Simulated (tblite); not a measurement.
# CH$_{3}$F$_{3}$Ge: molecular dynamics

CH$_{3}$F$_{3}$Ge (trifluoromethylgermane), SMILES F[C](F)(F)[GeH3], computed with GFN2-xTB Langevin dynamics, gas phase (tblite 0.8.0).

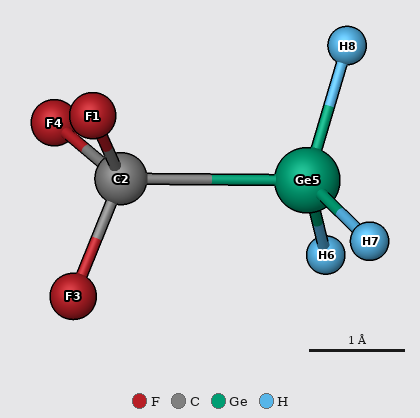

**Figure 1.** The starting structure (ball-and-stick view, seen at a tilt; atoms are numbered from 1 in the order of the input). Sticks mark near contacts. Bond lengths as drawn: C–F 1.34 Å, C–Ge 2.00 Å and Ge–H 1.49 Å.

Input file:
```
{"job": {"dt": 1.5, "steps": 8000, "equilibration": 400, "friction": 0.005, "h_mass": 4.0, "temperature": 600, "xc": "GFN2-xTB", "basis": "xTB", "kind": "md"}, "charge": 0, "multiplicity": 1}
F      1.532770     0.771758     0.887533
C      0.972545    -0.015687    -0.047388
F      1.447879     0.401191    -1.234089
F      1.463549    -1.251955     0.148933
Ge    -1.022205     0.026252     0.024968
H     -1.511902    -0.851198    -1.072507
H     -1.430742     1.443597    -0.171127
H     -1.415665    -0.486309     1.365416
```

The first line tells a small driver script what to run in tblite; the rest is the geometry in Å.

Launched with:
```bash
OMP_NUM_THREADS=1 python <driver script> task.json out
```

What the program printed:
```
t/fs     T/K   E - E0/eV
     0.0    335.3     0.0000
   525.0    656.5     0.8338
  1050.0    602.0     0.3483
  1575.0    214.5     0.6384
  2100.0    735.6     0.5610
  2625.0    557.3     0.3573
  3150.0    829.1     0.5579
  3675.0    642.0     0.4227
  4200.0    648.8     0.8630
  4725.0    538.8     0.3807
  5250.0    533.0     0.5394
  5775.0    528.4     0.4419
  6300.0    747.4     0.5056
  6825.0    571.3     0.5960
  7350.0    598.3     0.4054
  7875.0    510.9     0.5360
  8400.0    408.9     0.2853
  8925.0    596.7     0.2953
  9450.0    380.4     0.3896
  9975.0    622.4     0.5258
 10500.0    446.4     0.4688
 11025.0    921.8     0.2828
 11550.0    434.8     0.6585
 12075.0    529.0     0.5856
 12600.0   1082.4     0.3490
```

Trajectory as extended XYZ (Å, eV, eV/Å), 25 frames, from step=0 to step=8400:
```
8
Properties=species:S:1:pos:R:3:forces:R:3 step=0 time_fs=0.0 energy=-538.55354 temperature=335.3
F     1.5328    0.7718    0.8875    0.0000  -0.0010   0.0000
C     0.9725   -0.0157   -0.0474    0.0000   0.0000   0.0000
F     1.4479    0.4012   -1.2341    0.0000   0.0000   0.0000
F     1.4635   -1.2520    0.1489    0.0000   0.0000  -0.0010
Ge   -1.0222    0.0263    0.0250    0.0000   0.0000   0.0010
H    -1.5119   -0.8512   -1.0725    0.0000  -0.0010   0.0000
H    -1.4307    1.4436   -0.1711    0.0000   0.0000   0.0000
H    -1.4157   -0.4863    1.3654    0.0000   0.0010  -0.0010
8
Properties=species:S:1:pos:R:3:forces:R:3 step=350 time_fs=525.0 energy=-537.71979 temperature=656.5
F     2.9070    0.1639   -0.8355    2.0120   1.2010   0.2780
C     2.0941   -0.8490   -0.9221    0.2180  -1.4200  -1.5530
F     2.4246   -1.4241   -2.1762   -1.0500   0.7210   1.1450
F     2.4629   -1.8047   -0.0710    0.5240  -0.3780   0.5770
Ge    0.4229   -0.0596   -0.2798   -0.2590   0.5200   0.5920
H    -0.4686   -0.7492   -1.2304   -0.8420   0.5590  -0.3440
H     0.8836    1.4335    0.1289   -0.6740  -1.0780  -0.8140
H     0.1455   -0.7095    1.0365    0.0720  -0.1250   0.1200
8
Properties=species:S:1:pos:R:3:forces:R:3 step=700 time_fs=1050.0 energy=-538.20526 temperature=602.0
F     1.5579    1.2296   -0.1101   -0.2270  -0.3390  -0.3170
C     1.1202   -0.0533    0.0456    2.0050   0.5640   0.5530
F     1.8999   -0.8092   -0.8054   -1.0560   0.6140   0.8840
F     1.5648   -0.3282    1.3328   -0.6190  -0.3050  -1.0850
Ge   -0.8571   -0.1172   -0.1209    0.1650   1.2870  -0.7210
H    -1.3142    0.3973    1.2131   -0.0880  -0.2660  -0.2980
H    -0.9771   -1.4537   -0.6215   -0.5240  -1.2980   0.0370
H    -1.2783    0.7442   -1.3662    0.3440  -0.2560   0.9480
8
Properties=species:S:1:pos:R:3:forces:R:3 step=1050 time_fs=1575.0 energy=-537.91517 temperature=214.5
F     0.5638    1.7076    0.4773    0.4370  -0.7590   0.5190
C     0.2152    0.4237    0.9022    0.8660   1.2350  -0.3790
F     0.0490   -0.2409   -0.2207   -0.7120  -0.5640  -1.9970
F     1.2435   -0.2248    1.4073    1.0230   0.4420   1.1690
Ge   -1.5449    0.4516    1.6756   -0.4030  -0.3820   0.2750
H    -1.5052    0.5883    3.1855   -0.1930   0.3560  -0.4170
H    -1.6556   -1.0235    1.3788   -0.7570   0.1580   0.0550
H    -2.0556    1.4645    0.6384   -0.2610  -0.4870   0.7750
8
Properties=species:S:1:pos:R:3:forces:R:3 step=1400 time_fs=2100.0 energy=-537.99254 temperature=735.6
F     1.1799    0.6803    0.4948   -1.6870  -1.2310   0.3210
C    -0.0206   -0.0648    0.7470    0.8420  -0.2610  -1.1600
F    -0.4253   -0.5386   -0.4910    0.0420   1.3250   1.2720
F     0.3215   -1.2073    1.3499    0.4320   0.2300   0.4110
Ge   -0.9802    1.1102    2.1697    0.1950  -0.3170  -0.3420
H     0.1428    2.1043    2.2047   -0.2950   0.0320   0.3570
H    -1.4116    0.3807    3.4399    0.6420  -0.0660  -0.3580
H    -2.2951    1.6485    1.7643   -0.1700   0.2870  -0.5020
8
Properties=species:S:1:pos:R:3:forces:R:3 step=1750 time_fs=2625.0 energy=-538.19629 temperature=557.3
F    -1.9570   -0.6958   -0.5769   -0.6970   1.0790  -2.1280
C    -1.7919   -0.6263    0.7056    1.6640  -1.8850   0.4360
F    -2.8706   -1.1449    1.2471   -1.0600   0.4700   0.7750
F    -0.8933   -1.7153    0.8326    0.3480   0.9950   0.8710
Ge   -1.0026    1.0811    1.4697    0.1480  -1.1300   0.6260
H     0.4822    0.9880    1.2056   -0.3690   0.0980  -0.0820
H    -1.2418    0.8098    2.9530    0.0390   0.3210  -0.4280
H    -1.6824    2.2795    0.9295   -0.0720   0.0530  -0.0700
8
Properties=species:S:1:pos:R:3:forces:R:3 step=2100 time_fs=3150.0 energy=-537.99560 temperature=829.1
F     0.6592   -1.7378    1.0340    3.0700  -2.8800  -0.8240
C    -0.3783   -1.1548    1.4007   -3.4650   3.0000  -0.0480
F    -1.4892   -1.9259    1.5026    0.2850  -0.6960  -0.6690
F    -0.2447   -0.7384    2.6631    0.7200   0.3390   1.2560
Ge   -0.6935    0.5985    0.4312   -1.4300  -0.4740   0.7660
H    -1.1016    0.5410   -1.0299    0.0970  -0.0060   0.4190
H     0.5237    1.3749    0.7004    0.2720   0.2600  -0.0090
H    -1.8336    0.8854    1.4624    0.4510   0.4560  -0.8910
8
Properties=species:S:1:pos:R:3:forces:R:3 step=2450 time_fs=3675.0 energy=-538.13081 temperature=642.0
F     1.1985   -2.6786    1.1500    0.5580  -0.1050  -1.5490
C     0.3645   -1.9145    1.8638   -0.0250  -0.9570  -0.6550
F    -0.8229   -2.5968    1.7363    0.1990   0.5290   0.6410
F     0.8927   -2.1250    3.0581   -0.8310   0.8840   1.1380
Ge    0.1163   -0.1860    0.8284    0.9670   0.4840   0.1220
H     1.4960    0.4047    0.4044   -0.5290  -0.2910   0.5410
H    -0.6706    0.8871    1.5936    0.1300  -0.5580  -0.3610
H    -0.3413   -0.7385   -0.4788   -0.4680   0.0130   0.1230
8
Properties=species:S:1:pos:R:3:forces:R:3 step=2800 time_fs=4200.0 energy=-537.69050 temperature=648.8
F     2.2022   -3.6304    1.5413    0.5170  -0.0040   0.1200
C     1.2198   -2.8100    1.1969   -0.0930   0.5950   2.4520
F     0.4717   -3.4657    0.3673   -0.6250  -0.1440  -1.0130
F     0.4179   -2.6966    2.3824    0.6880  -0.2560  -0.9450
Ge    1.5289   -0.8333    0.8012   -3.5210  -0.5120  -0.6610
H     2.8079   -0.1464    0.6093    0.4150   0.0550   0.0950
H     0.2577   -0.2477    1.6875    1.6200  -0.2350  -0.4010
H     0.6169   -1.0077   -0.5080    1.0000   0.5010   0.3540
8
Properties=species:S:1:pos:R:3:forces:R:3 step=3150 time_fs=4725.0 energy=-538.17282 temperature=538.8
F     3.3402   -3.6643    1.1035   -0.3480  -0.1470   0.0280
C     2.1342   -3.1162    0.9848   -1.1010  -1.4490   0.5150
F     1.5665   -3.6361   -0.1709    0.4890   0.5280   1.7030
F     1.3630   -3.5643    2.1317    1.0420   0.2740  -1.9830
Ge    2.1882   -1.1779    1.1120    1.8670   0.9460  -0.5120
H     3.2280   -0.7579    0.0254   -0.8400  -0.1910   0.2510
H     2.9913   -0.7561    2.3264   -0.5780  -0.2950   0.0150
H     0.8269   -0.7066    0.9469   -0.5310   0.3340  -0.0170
8
Properties=species:S:1:pos:R:3:forces:R:3 step=3500 time_fs=5250.0 energy=-538.01413 temperature=533.0
F     2.4687   -4.8329    2.2934   -0.7000   0.5560   0.5080
C     1.6238   -4.2355    1.4337    0.3530   1.0350  -1.1460
F     1.8050   -4.9415    0.3181    0.4480  -0.3540  -1.2810
F     0.3254   -4.4594    1.6795    0.0580   0.1430   1.0990
Ge    1.9303   -2.1853    0.7910   -1.5250  -1.1420   0.0140
H     3.0787   -2.1611   -0.1311    0.6490   0.0140   0.1750
H     1.8312   -1.3358    2.0466    0.1670  -0.0370  -0.4170
H     0.7626   -1.9199   -0.2752    0.5500  -0.2150   1.0480
8
Properties=species:S:1:pos:R:3:forces:R:3 step=3850 time_fs=5775.0 energy=-538.11165 temperature=528.4
F     0.4465   -4.0357    2.6718    0.4680  -0.2340   0.3480
C     0.4862   -4.2818    1.3651   -0.9000  -1.4290  -0.6170
F     1.6103   -5.0476    1.0670   -1.3270   1.2210   0.4440
F    -0.5956   -5.1458    1.1494    0.8820   0.3680   0.0970
Ge    0.0607   -2.5492    0.4037    0.3470  -1.3960  -0.4520
H     0.9246   -2.8680   -0.7472    0.1740   0.5720  -0.4190
H     0.4956   -1.7303    1.4960    0.3770   1.0600   0.4900
H    -1.3692   -2.4095    0.0338   -0.0220  -0.1620   0.1080
8
Properties=species:S:1:pos:R:3:forces:R:3 step=4200 time_fs=6300.0 energy=-538.04793 temperature=747.4
F    -1.0541   -4.9500    2.4947    0.0170  -1.2080  -0.8960
C    -0.8532   -5.4289    1.2191    0.6960   1.4000  -0.8080
F     0.5375   -5.5930    1.0965   -2.1850  -0.2960   0.1840
F    -1.5481   -6.5556    0.9263    1.0510   0.6240   0.9750
Ge   -1.6364   -3.8426    0.1019    1.0160   0.4620  -0.5060
H    -1.4771   -3.6675   -1.4440   -0.0810  -0.6250   0.6910
H    -0.8226   -2.6264    0.5546   -0.3940  -0.3830   0.2190
H    -3.0766   -3.8278    0.4524   -0.1190   0.0260   0.1410
8
Properties=species:S:1:pos:R:3:forces:R:3 step=4550 time_fs=6825.0 energy=-537.95751 temperature=571.3
F    -2.5156   -7.2222    1.1310    0.8700   0.8910  -0.9730
C    -1.4509   -6.5174    0.5833   -0.9620  -1.0780  -0.1730
F    -0.8494   -5.9835    1.6420    0.6360  -0.2980   0.2540
F    -0.6744   -7.4555   -0.0227   -0.0450   0.2470   0.7390
Ge   -1.5390   -4.9710   -0.6718    0.9850  -0.4890   0.5890
H    -0.3047   -4.8437   -1.4621    0.4630  -0.1550   0.2890
H    -1.8512   -3.9055    0.2143    0.1540   1.1970   1.1120
H    -2.5242   -4.7641   -1.6226   -2.1000  -0.3140  -1.8370
8
Properties=species:S:1:pos:R:3:forces:R:3 step=4900 time_fs=7350.0 energy=-538.14814 temperature=598.3
F    -0.7151   -8.5053    0.9999    0.6950   0.2180  -1.2580
C    -0.4819   -7.6816   -0.1174   -2.1310  -1.7580  -0.0180
F     0.2593   -6.7344    0.2848    1.4340   2.2750   1.2860
F     0.2133   -8.2562   -1.0973    0.8250  -1.4510  -0.1220
Ge   -2.1751   -7.1869   -0.9898   -0.2860   0.8310  -0.2300
H    -1.7119   -5.8925   -1.6368   -0.3770  -0.1980   0.1380
H    -3.0988   -7.0128    0.1642   -0.2850   0.0730  -0.1880
H    -2.5967   -8.1265   -2.0871    0.1250   0.0100   0.3930
8
Properties=species:S:1:pos:R:3:forces:R:3 step=5250 time_fs=7875.0 energy=-538.01752 temperature=510.9
F    -0.2439   -7.5306   -0.8608   -0.2830   0.0060  -0.8610
C    -0.4900   -6.9374   -2.0939    0.6610  -0.0190   1.3730
F     0.2010   -5.7920   -2.0138    0.0000   0.5630  -0.1150
F     0.1358   -7.6376   -3.0031   -0.0060  -0.7620  -0.5650
Ge   -2.4000   -6.4662   -2.0729   -0.7900  -0.1260   1.8330
H    -3.2662   -7.4854   -1.2531    0.3740   0.0750  -1.2290
H    -2.8855   -5.5882   -3.1649   -0.0580  -0.2560  -0.1790
H    -2.2472   -5.6305   -0.8270    0.1020   0.5180  -0.2570
8
Properties=species:S:1:pos:R:3:forces:R:3 step=5600 time_fs=8400.0 energy=-538.26824 temperature=408.9
F    -0.9580   -7.5452   -0.2421   -0.1430  -0.1350   0.0860
C    -1.4819   -7.5513   -1.4973   -0.6090  -0.5750   1.2010
F    -0.8654   -6.5360   -2.0903    0.1770  -0.1960  -0.7650
F    -1.1419   -8.7605   -1.9959    0.0610   0.7560  -0.3350
Ge   -3.4825   -7.1183   -1.3432   -0.1760  -0.0790   0.3210
H    -4.5511   -8.2899   -1.2950    0.9080   0.6330   0.0280
H    -3.7044   -6.3219   -2.6126   -0.0830   0.0090   0.2910
H    -3.4763   -6.2889   -0.0140   -0.1350  -0.4140  -0.8270
8
Properties=species:S:1:pos:R:3:forces:R:3 step=5950 time_fs=8925.0 energy=-538.25821 temperature=596.7
F    -0.8559   -8.7809   -1.0666   -0.3820   0.4620  -0.3840
C    -1.3511   -8.1339   -2.1568   -0.6410  -0.4630   0.2740
F    -0.4673   -7.2290   -2.5253    0.9310   0.6380  -0.1400
F    -1.3770   -9.0456   -3.1341   -0.2200  -0.1480  -0.1130
Ge   -3.0475   -7.0789   -1.7829   -0.0530  -1.3500   1.6370
H    -4.1579   -7.9871   -1.2657    0.1560   0.1190  -0.7130
H    -3.3730   -5.9702   -2.6471   -0.1070   0.3380  -0.7330
H    -2.6843   -6.5337   -0.4537    0.3160   0.4040   0.1720
8
Properties=species:S:1:pos:R:3:forces:R:3 step=6300 time_fs=9450.0 energy=-538.16397 temperature=380.4
F    -0.3219   -9.3043   -1.5008   -0.9120   0.7870  -0.1290
C    -0.9014   -8.2736   -2.2026    1.0330  -1.7560  -1.0830
F     0.1267   -7.4381   -2.4212    0.4420   0.2320  -0.3490
F    -1.1750   -8.8543   -3.4371   -0.1440   0.8990   1.3630
Ge   -2.0697   -6.9888   -1.2619   -1.5510   0.5720  -0.1040
H    -3.5867   -7.2517   -1.0847    0.5920  -0.1360  -0.3860
H    -1.9081   -5.6620   -2.0471    0.0790  -0.7400   0.4500
H    -1.6000   -7.0156    0.1334    0.4610   0.1420   0.2370
8
Properties=species:S:1:pos:R:3:forces:R:3 step=6650 time_fs=9975.0 energy=-538.02771 temperature=622.4
F    -2.1595  -10.5630   -0.5888   -1.0280   0.0850   0.5620
C    -1.8121   -9.4841   -1.3130    0.9300   0.2110   2.0280
F    -0.5059   -9.7083   -1.4203    1.1860   0.3980  -0.8940
F    -2.4068   -9.6055   -2.4633   -0.4580  -0.1480  -1.5890
Ge   -2.3067   -7.5851   -0.7300   -0.6430  -1.2720   1.7500
H    -3.7585   -8.0407   -0.7571    0.0670   0.7470   0.1910
H    -1.9265   -6.8015   -1.8601    0.3000   0.7270  -1.0240
H    -1.8133   -6.9130    0.6380   -0.3540  -0.7470  -1.0240
8
Properties=species:S:1:pos:R:3:forces:R:3 step=7000 time_fs=10500.0 energy=-538.08473 temperature=446.4
F    -2.7405   -9.6912   -0.9384   -0.3100   0.1050   1.2890
C    -1.9099   -9.1292   -1.7968   -0.7630  -0.2400  -0.5420
F    -0.7276   -9.7000   -1.5960    0.5240  -1.1260  -0.5560
F    -2.5303   -9.4787   -2.9667    1.1820   0.0420  -0.2820
Ge   -1.5314   -7.2251   -1.7384   -0.8150   1.5070  -0.6630
H    -1.7353   -6.7644   -0.3754   -0.5880   0.1900   0.7580
H    -2.5261   -6.6584   -2.7710    0.5370  -0.0390   0.5410
H    -0.1381   -6.7386   -1.8915    0.2330  -0.4390  -0.5450
8
Properties=species:S:1:pos:R:3:forces:R:3 step=7350 time_fs=11025.0 energy=-538.27074 temperature=921.8
F    -1.9281   -9.6268   -2.1555   -0.2390  -0.7620   0.8660
C    -1.6826   -8.8857   -3.1890   -0.5110   1.2520  -1.6230
F    -0.5866   -9.3640   -3.8131   -0.1670   0.1560   0.2500
F    -2.7214   -9.0673   -4.1084    0.5100  -0.2430   0.6290
Ge   -1.6506   -6.8594   -2.9811    1.1700  -1.5350   0.5560
H    -0.2770   -6.5696   -2.5678    0.3320   0.2520   0.2770
H    -2.6956   -6.3130   -2.1865   -0.8800   0.2820   0.9250
H    -1.8526   -6.4967   -4.3196   -0.2150   0.5990  -1.8800
8
Properties=species:S:1:pos:R:3:forces:R:3 step=7700 time_fs=11550.0 energy=-537.89502 temperature=434.8
F    -0.3712   -8.3557   -2.3855   -0.4430   0.1600   0.0070
C    -1.1669   -8.3536   -3.4714    0.3730  -1.4860  -0.7240
F    -0.4885   -9.1666   -4.3596   -0.1820   0.9560   0.1260
F    -2.2633   -9.0816   -3.2273   -0.2230   0.1930   0.5330
Ge   -1.5599   -6.4795   -4.0058    1.9410   0.0990   1.7680
H    -2.3767   -6.2164   -5.1096   -0.5710  -0.0320  -2.4460
H    -0.0110   -6.0200   -3.9547   -1.5280   0.0960  -0.0640
H    -2.6536   -6.0007   -3.0863    0.6340   0.0150   0.8010
8
Properties=species:S:1:pos:R:3:forces:R:3 step=8050 time_fs=12075.0 energy=-537.96794 temperature=529.0
F     0.7855   -7.0594   -3.1825    1.9220   1.0710   1.1080
C    -0.3166   -7.4587   -3.7227    0.0630  -2.7050  -0.2570
F    -0.1095   -7.4068   -5.0322   -0.5080   0.6280  -0.8210
F    -0.2665   -8.8433   -3.5068   -0.8050   0.8150   0.2950
Ge   -1.7696   -6.3461   -3.0361   -1.6520  -1.7890   1.7040
H    -2.9884   -6.7505   -3.8217   -0.0060  -0.0530   0.3860
H    -1.3881   -5.1095   -3.5153    0.8390   2.5330  -0.9330
H    -1.9021   -6.1874   -1.4251    0.1480  -0.5010  -1.4840
8
Properties=species:S:1:pos:R:3:forces:R:3 step=8400 time_fs=12600.0 energy=-538.20455 temperature=1082.4
F    -0.8814   -7.1355   -4.8607    0.5840  -0.1110  -0.7410
C    -1.2321   -7.8101   -3.7775    0.3080  -0.5700   0.1290
F    -2.3681   -8.4238   -4.0835   -0.2590  -0.1730   0.1540
F    -0.3179   -8.7983   -3.4974   -0.2710   0.3250  -0.6910
Ge   -1.1778   -6.6479   -2.2341   -1.1380   2.0700   0.8160
H    -2.4964   -6.6212   -1.5750   -0.4250  -0.4230   0.1980
H    -1.0867   -5.1237   -2.4364    0.3850  -0.7220  -0.3960
H    -0.2027   -7.1203   -1.2963    0.8150  -0.3960   0.5310
```

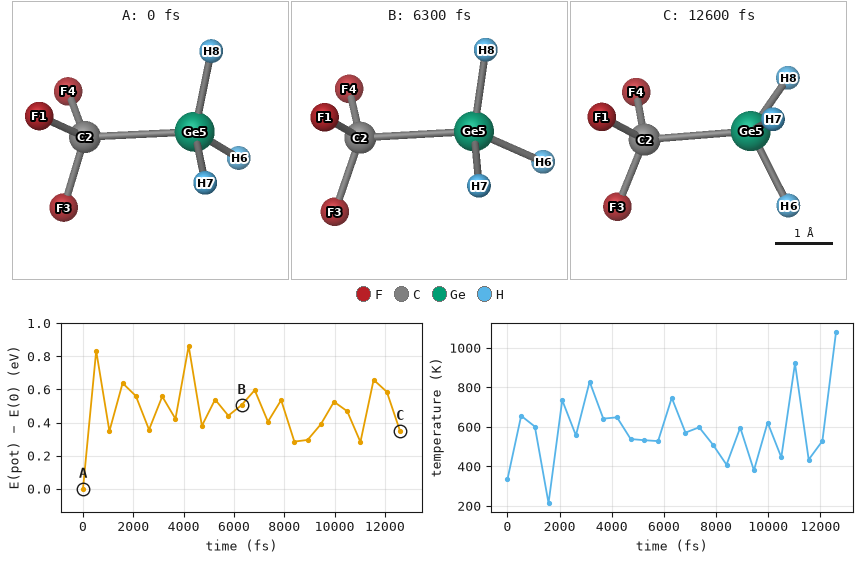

**Figure 2.** Frames of the molecular dynamics (ball-and-stick, seen at a tilt) above the curves, on which the letters mark them. The trajectory kept here has 25 frames over 12600 fs. The temperature starts at 335 K, ranges from 214 to 1082 K and averages 604 K over the second half. The potential energy ends 0.349 eV above its first value. After an unweighted best fit of the last frame on the first, the root-mean-square displacement is 0.54 Å.

Results in brief:

- outcome: finished
- mean temperature over the second half: 604 K
- trajectory: 25 frames kept, 12600 fs
- hardware: 1 CPU thread, shared host
- wall time: 20 s
- peak memory: 0.45 GiB

Hardware: one thread of Intel Xeon Platinum 8581C. The machine was shared with other jobs.
